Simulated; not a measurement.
Run report: Ta2N, single-point calculation

The run: single-point calculation of Ta2N (slab, 6 atoms in the cell). Method and program: DFT PBE+D3(BJ), scalar-relativistic, plane waves, PAW, PAW set soft_1, no spin polarisation.

Figures and captions count atoms from 1; the log counts them from 0 in places.

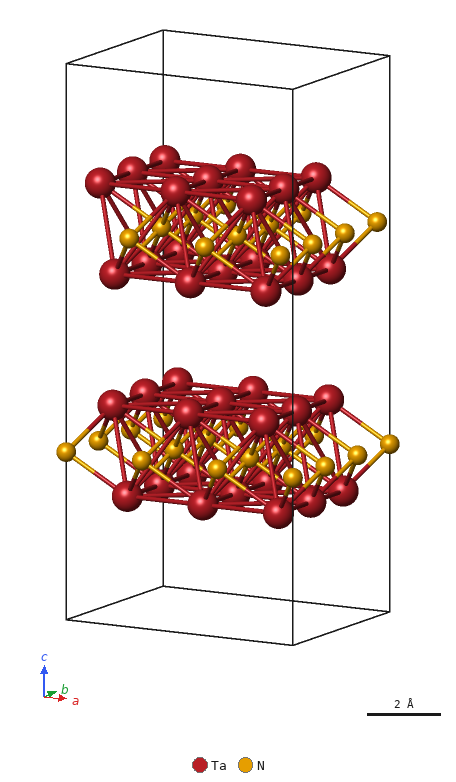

Fig. 1: The input geometry (ball-and-stick view of the 3 × 3 repeat of the cell, with the vacuum cut short, seen slightly off an axis).

Input file
```yaml
crystal:
  lattice:
    - [3.0708587578, 0.0, 0.0]
    - [-1.5354293789, 2.6594416957, 0.0]
    - [0.0, 0.0, 22.2140393041]
  atoms:
    - { symbol: Ta, position: [0.3333333333, 0.6666666667, 0.3086795498] }
    - { symbol: Ta, position: [0.6666666667, 0.3333333333, 0.2025745943] }
    - { symbol: "N", position: [0.0, 0.0, 0.2556270721] }
    - { symbol: Ta, position: [0.1666666667, 1.6666666667, 0.5858474961] }
    - { symbol: Ta, position: [0.5, 1.3333333333, 0.4797425406] }
    - { symbol: "N", position: [-0.1666666667, 1.0, 0.5327950183] }
basis:
  ecutwfc: 420
kpoints:
  mp_grid: { grid: [12, 12, 1] }
hamiltonian:
  xc: pbe
  pseudopotentials: { kind: paw, paw: { folder: soft_1 } }
  dispersion: d3bj
scf:
  occupations: { method: gaussian, width: 0.1 }
output:
  forces: true
  eigenvalues: true
  write_density: true
  write_potential: true
  elf: true
  volumetric_format: npy
efield:
  axis: 3
  dipole_correction: true
  ramp_width: 0.04
```

Machine: 1 thread of AMD EPYC 7571, 32 GiB of memory available, shared host.

Launched with:
```bash
dft run input.yaml --threads 1 --pin off --max-ram 3072MiB --backend cpu --events-out ev --progress --plain --runs-dir out
```

Log
```
Engine: dft, x86_64-unknown-linux-gnu
Pseudopotentials: kind: paw
Pseudopotential: Ta, paw, valence charge 13, recommended cutoff 420 eV (normal), [file]
Pseudopotential: N, paw, valence charge 5, recommended cutoff 420 eV (normal), [file]
Functional definition: PBE
  parameter kappa = 0.804
  parameter beta = 0.06672455060314922
  exchange = pbe_x(kappa = kappa, mu = beta*pi^2/3)
  correlation = pbe_c(beta = beta)
Crystal: 6 atoms, lattice volume = 181.417 Å³
Basis set: ecut = 420 eV, 3543 PW (Γ), exchange–correlation on 48×48×300 points (8 copies of the dense FFT grid, shifted against one another)
Bands: 38, of which v1, the nominal top of the filled ones, is band 31 counted from 1 (30 counted from 0)
Symmetry: 1 space group operations
k-points: 74 of 144 (time reversal used)
Non-local potential: Ta, projectors of the file, l = 0: 3, l = 1: 2, l = 2: 2, l = 3: 1
Non-local potential: N, projectors of the file, l = 0: 2, l = 1: 2, l = 2: 1
PAW form: soft (Blöchl's): semilocal exchange-correlation on the pseudo side does not see the compensation charge
PAW one-centre angular grid: Ta, 590 points (default); XC on 64 Gauss nodes
PAW one-centre angular grid: N, 110 points (default); XC on 64 Gauss nodes
Initial density: superposition of atomic densities (neutral atoms: chi_scale 0, normalization atom)
Initial wavefunctions: pseudopotential atomic-orbital guess
Functional: x = pbe(κ = 0.804, μ = 0.2195149727645171), c = pbe(β = 0.06672455060314922)
SCF iter   1: F=—  HF=-40507.181581 eV  |F-HF|=—  |Δ(HF+E_count)|=         —  Δρ=8.24e-2  dr2=2.35e1  ethr=3.10e-3  p=0.000 e·Å  D=1.43e-8 V/Å  ΔV_dip=-0.00 eV  dr2_dipole=2.11e-6  V_vac-E_F(+/−)=6.51/6.51 eV  ⟨swp⟩=8.2  Hψ=14320  notcnv=0
efield: sawtooth ramp at fractional position 0.8742 (placed from the atoms, in the widest stretch of the axis that holds none; the zero of the levels goes with the place), width 0.0400; the density the first Hamiltonian is built on has a dipole p = 0.000 e·Å; the dipole correction subtracts the counter field D = 1.43e-8 V/Å, which shifts the + side's vacuum level by -0.00 eV against the − side's; the planar-averaged density in the ramp window peaks in size at 1.2e-6 e/Å³
preconditioner: auto → LDOS  [metal: Δε(μ)=0.004 eV  Ē_g=6.847 eV  σ=0.100 eV  W_gap=0.02  n_scr=16 (ndim 8)  ℏωp=14.1 eV  f_vac=0.428  D(μ)=5.93/eV (n_scr^D=46)  β→1.0]
SCF iter   2: F=—  HF=-40502.495883 eV  |F-HF|=—  |Δ(HF+E_count)|=    4.69e0  Δρ=2.19e-2  dr2=8.00e-1  ethr=3.10e-3  p=0.001 e·Å  D=5.45e-4 V/Å  ΔV_dip=-0.01 eV  dr2_dipole=2.72e-7  V_vac-E_F(+/−)=5.15/5.17 eV  ⟨swp⟩=4.0  Hψ=6707  notcnv=0  defer=108
SCF iter   3: F=—  HF=-40502.569361 eV  |F-HF|=—  |Δ(HF+E_count)|=   7.35e-2  Δρ=1.11e-2  dr2=3.24e-1  ethr=1.29e-3  p=-0.001 e·Å  D=-6.64e-4 V/Å  ΔV_dip=0.01 eV  dr2_dipole=8.00e-5  V_vac-E_F(+/−)=5.04/5.02 eV  ⟨swp⟩=3.0  Hψ=5489  notcnv=0  defer=109
SCF iter   4: F=—  HF=-40502.475140 eV  |F-HF|=—  |Δ(HF+E_count)|=   9.42e-2  Δρ=2.49e-3  dr2=1.57e-2  ethr=5.22e-4  p=0.000 e·Å  D=4.42e-5 V/Å  ΔV_dip=-0.00 eV  dr2_dipole=6.51e-5  V_vac-E_F(+/−)=4.87/4.87 eV  ⟨swp⟩=3.8  Hψ=7010  notcnv=0  defer=108
SCF iter   5: F=—  HF=-40502.473692 eV  |F-HF|=—  |Δ(HF+E_count)|=   1.45e-3  Δρ=4.85e-4  dr2=3.10e-4  ethr=2.53e-5  p=-0.000 e·Å  D=-4.74e-5 V/Å  ΔV_dip=0.00 eV  dr2_dipole=9.49e-7  V_vac-E_F(+/−)=4.87/4.87 eV  ⟨swp⟩=2.7  Hψ=4861  notcnv=0  defer=108
SCF iter   6: F=—  HF=-40502.473997 eV  |F-HF|=—  |Δ(HF+E_count)|=   3.05e-4  Δρ=1.00e-4  dr2=2.36e-5  ethr=5.01e-7  p=0.000 e·Å  D=2.97e-6 V/Å  ΔV_dip=-0.00 eV  dr2_dipole=7.77e-8  V_vac-E_F(+/−)=4.85/4.85 eV  ⟨swp⟩=2.7  Hψ=5169  notcnv=0  defer=108
SCF iter   7: F=—  HF=-40502.474062 eV  |F-HF|=—  |Δ(HF+E_count)|=   6.48e-5  Δρ=2.73e-5  dr2=1.81e-6  ethr=3.80e-8  p=-0.000 e·Å  D=-1.75e-5 V/Å  ΔV_dip=0.00 eV  dr2_dipole=2.80e-9  V_vac-E_F(+/−)=4.84/4.84 eV  ⟨swp⟩=3.0  Hψ=4962  notcnv=0  defer=108
SCF iter   8: F=—  HF=-40502.474062 eV  |F-HF|=—  |Δ(HF+E_count)|=   1.15e-7  Δρ=7.08e-6  dr2=1.59e-7  ethr=2.92e-9  p=0.000 e·Å  D=2.74e-6 V/Å  ΔV_dip=-0.00 eV  dr2_dipole=3.63e-9  V_vac-E_F(+/−)=4.84/4.84 eV  ⟨swp⟩=2.8  Hψ=5661  notcnv=0  defer=108
SCF iter   9: F=-40502.474062 eV  HF=-40502.474062 eV  |F-HF|=7.17e-9  |Δ(HF+E_count)|=   9.65e-8  Δρ=2.15e-6  dr2=1.65e-8  ethr=1.61e-10  p=-0.000 e·Å  D=-2.03e-6 V/Å  ΔV_dip=0.00 eV  dr2_dipole=3.06e-10  V_vac-E_F(+/−)=4.84/4.84 eV  ⟨swp⟩=23.7  Hψ=27420  notcnv=0
SCF 1 converged in 9 iterations: F = -40502.474062 eV  dr2 = 1.65e-8
  greatest PAW one-centre occupation: 0.999 electrons in one spin orbital (limit 2), on the Ta atom at site 1 (counted from 0), in its partial waves of l = 0
```

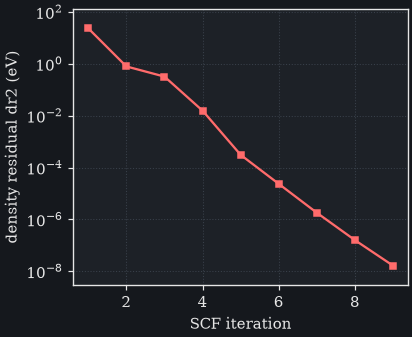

Fig. 2: Convergence of the self-consistent field: density residual dr2 against the SCF iteration. The residual falls at every step.

```
WARN: The output density's exchange-correlation potential varies sharply where the density is thin. Do not read a vacuum level from v_tot or v_xc, or from such a field of the output density. On a cell that repeats whose density bears no net charge and no dipole along the vacuum's axis use v_es (v_loc + v_h of the components); under efield.dipole_correction with no amplitude use v_es + v_field, which holds any external_charges[].barrier, or the levels of the report's work_function block, which leave it out; under a non-zero efield.amplitude the vacuum is tilted and has no level; on a cell that repeats and bears such a dipole with no correction it is tilted too, and efield.dipole_correction with no amplitude gives each side of its ramp a level where efield: is served; in a cell that repeats whose density bears a net charge (total_charge, or a fill off its count) it is curved and has none; of a slab under crystal.periodic whose density bears no net charge use v_es, which has a level on each side, short of where the two are joined; of another it falls or rises all the way out and has none; of a slab beside external_charges read slab_vacuum_level instead, which it has where they leave it neutral. The grid or the basis barely resolves most such structure, and the values can differ between equally converged runs; as a rule a tighter scf.convergence.dr2_threshold does not remove it. Where the density itself ripples (under the LDA too) a higher basis.ecutwfc lessens it. The files hold the spikes' plane waves up to the density's cutoff. Files: v_tot_of_output_density and the like, and their columns of v_z.tsv (output.write_potential); v_xc_of_output_density and the like, and their columns of v_comp_z.tsv (output.write_potential_components). Measured: with its Gaussian average of σ = 0.25 Å subtracted twice, the exchange-correlation potential is over 0.1 eV at 753 of the grid points where the equally averaged density (valence and model cores) is under 1e-3 e/Å³, and 0.820 eV at the most among them, at an averaged density of 2.4e-7 e/Å³. The input density's (outcome.potential() and, of a run that writes arrays, v_tot and v_xc) is over 0.1 eV, so measured, at 2 points of its own thin density, 0.120 eV at the most. See output.write_potential in the manual, Limitations
SCF converged after 9 iterations
Free energy (F): -40502.474062 eV
Harris-Foulkes:  -40502.474062 eV  (|F-HF|=7.17e-9)
Internal energy: -40502.453132 eV  (E = F + TS)
E sigma→0 (E₀):  -40502.463597 eV
Entropy (-TS):   -0.020931 eV (-3.488 meV/atom)
Fermi energy:    6.158289 eV
Dipole field:    D = -0.000027 V/Å  (p = -0.000027 e·Å, saw-weighted, corrected)
Work function:   Φ+ = 4.8423 eV   Φ− = 4.8417 eV
Levels:          The Fermi level and band energies are counted from a zero that moves with the ramp; work functions are not
--- Per-component energies (eV) ---
  E_band       = -1187.341333
  E_kinetic    = 1828.120128
  E_local      = -41598.778716  (includes V_loc(G=0)·N_el)
  E_nonlocal   = 25.961579
  E_hartree    = 20045.643323
  E_xc         = -1400.654043
  E_vxc        = -1081.101276  (∫ρ·V_xc dr)
  E_paw        = -33474.888824  (= ΣΔE_a)
  E_vpaw       = -452.826174  (= ΣTr[D̂ρ^β])
  E_aug_tail   = 0.002050  (compensation charges beyond the density's cutoff)
  E_efield     = 0.000000  (sawtooth field / dipole correction)
  E_vefield    = 0.000000  (∫n·V_field dr)
  E_ewald      = 14074.233327
  E_disp       = -2.091955  (pairwise vdW)
  E_smearing   = -0.020931  (= −TS)
  E_closure    = 0.000000  (closes the sum)
  Σ components = -40502.474062   (vs F -40502.474062, Δ=0.00e0)
--- Forces (eV/Å), atoms counted from 1 ---
  atom   1  Ta    -0.08678609     0.03083094     1.48153723
  atom   2  Ta     0.01499343    -0.00132337    -0.17068551
  atom   3  N     -0.07884834    -0.00379842     0.09172382
  atom   4  Ta    -0.01499405     0.00132330     0.17056526
  atom   5  Ta     0.08678601    -0.03083085    -1.48143203
  atom   6  N      0.07885085     0.00379931    -0.09170379
  max |Σ_I F_I| component: 4.97e-6 eV/Å
--- Band table (eV; the first three rows and the last of 74) ---
  k-point 0: bands = ["-62.4489", "-62.4488", "-62.3808", "-62.3808", "-29.5068", "-29.5012", "-28.8045", "-28.7979", "-28.6374", "-28.6373", "-28.6350", "-28.6345", "-28.5380", "-28.5379", "-28.5363", "-28.5361", "-11.4173", "-11.4092", "-2.6741", "-2.6324", "-0.4881", "-0.4862", "-0.4860", "-0.4852", "2.6596", "3.6104", "4.3424", "5.2336", "5.2463", "5.5374", "5.5408", "5.5485", "5.5567", "7.0179", "7.4733", "7.5343", "7.5851", "7.5993"]
  k-point 1: bands = ["-62.4453", "-62.4452", "-62.3788", "-62.3787", "-29.4941", "-29.4888", "-28.8177", "-28.8114", "-28.6740", "-28.6737", "-28.6518", "-28.6515", "-28.5768", "-28.5767", "-28.5428", "-28.5427", "-11.3575", "-11.3504", "-2.4928", "-2.4532", "-0.7362", "-0.7157", "-0.4661", "-0.4648", "2.8875", "3.8309", "4.3267", "5.0481", "5.0799", "5.2800", "5.3427", "5.7039", "5.7149", "6.4697", "7.0596", "7.4861", "7.5160", "7.6120"]
  k-point 2: bands = ["-62.4354", "-62.4352", "-62.3732", "-62.3731", "-29.4607", "-29.4563", "-28.8886", "-28.8841", "-28.7449", "-28.7442", "-28.6925", "-28.6923", "-28.6786", "-28.6773", "-28.5592", "-28.5591", "-11.2057", "-11.2011", "-2.0347", "-1.9991", "-1.2167", "-1.1764", "-0.4254", "-0.4241", "3.2467", "3.9940", "4.0813", "4.4554", "4.5559", "5.0933", "5.6089", "6.1494", "6.1651", "6.4175", "6.9387", "7.5579", "7.5858", "7.6596"]
  k-point 73: bands = ["-62.3921", "-62.3920", "-62.3526", "-62.3526", "-29.4465", "-29.4453", "-29.3337", "-29.3312", "-28.9702", "-28.9687", "-28.8426", "-28.8422", "-28.8317", "-28.8291", "-28.6396", "-28.6393", "-10.7703", "-10.7688", "-2.4644", "-2.4456", "-0.5390", "-0.5364", "-0.4698", "-0.4651", "2.2357", "2.2574", "5.4022", "5.6010", "5.9434", "5.9607", "7.2325", "7.3416", "7.8741", "8.0031", "8.3319", "8.4994", "8.9203", "9.0489"]
```

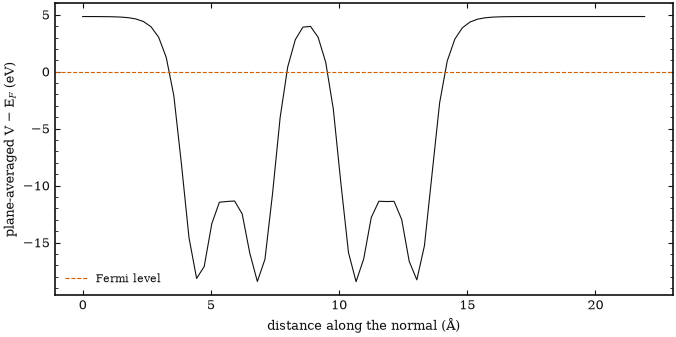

Fig. 3: Plane average of the electrostatic potential energy of an electron across the cell, from the Fermi level. The vacuum level lies 4.84 eV above the Fermi level.

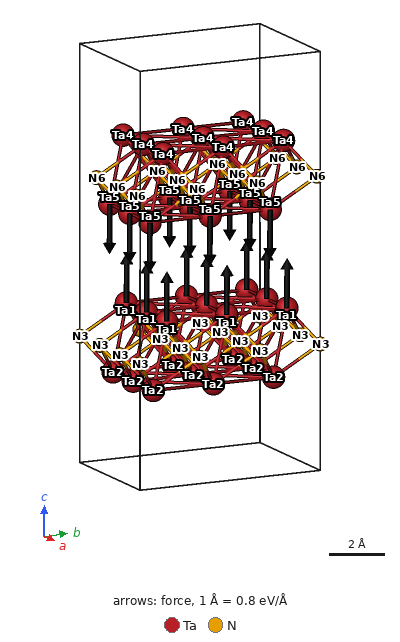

Fig. 4: Forces on the atoms as black arrows (ball-and-stick view of the 3 × 3 repeat of the cell, with the vacuum cut short, seen slightly off an axis; atoms are numbered from 1 in the order of the input). The largest act on Ta1, Ta5 (1.48 eV/Å). The geometry is not a stationary point of this energy.

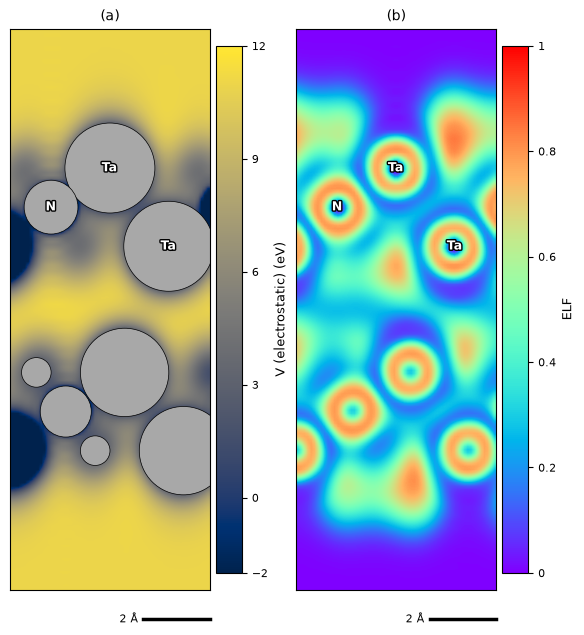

Fig. 5: (a) electrostatic potential energy of an electron; (b) ELF on the (110) plane of the calculation cell, a cut from vacuum to vacuum. Grey discs, where drawn, cover atomic cores. Atoms in the plane: Ta and N. Ta–N (2.13 Å): the ELF peaks at about 0.80 in the valence shell of N, 0.6 Å from its nucleus, and drops to about 0.20 between the two atoms; a polar contact without a shared pair, in a metal. Ta–Ta (2.95 Å): the ELF is about 0.25 at the midpoint (no shared electron pair). The strong features right at Ta lie inside the PAW spheres (semicore, d or f shells) and say nothing about bonding. The fields are those of the smooth PAW valence density.

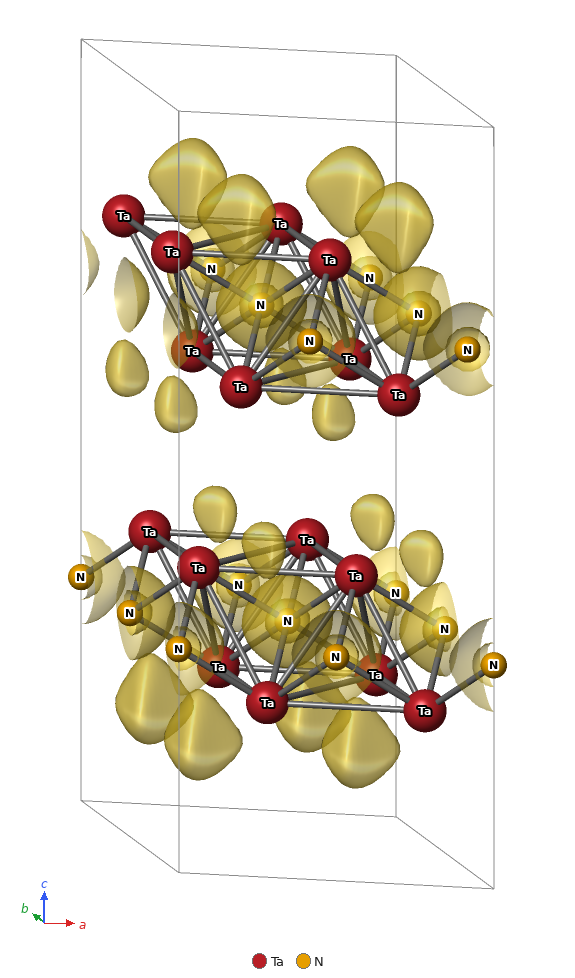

Fig. 6: Isosurface of the electron localisation function at 0.65 (yellow), seen slightly off an axis. Only the valence region is drawn (cores and ρ < 0.01 e/Å³ removed). Sticks mark near contacts. Counts are for one cell; the picture repeats the cell along the surface.  Values along the shortest contacts: Ta–N (2.13 Å): the ELF peaks at about 0.80 in the valence shell of N, 0.6 Å from its nucleus, and drops to about 0.20 between the two atoms (a polar contact without a shared pair, in a metal). Ta–Ta (2.95 Å): the ELF is about 0.25 at the midpoint; no shared electron pair.

Results in brief

```tsv
quantity	value
outcome	converged
electrons treated	62
free energy	−40502.4741 eV
work function, top face	4.84 eV
work function, bottom face	4.84 eV
Fermi energy	6.158 eV
gap on the k-point mesh	none (metallic)
work function (upper face)	4.84 eV
largest force (length of the vector)	1.484 eV/Å
wall time	2.5 min
peak memory	0.65 GiB
```

Warnings of the run: the exchange-correlation potential is rough where the density is thin. Spin–orbit coupling is left out, which matters for Ta.
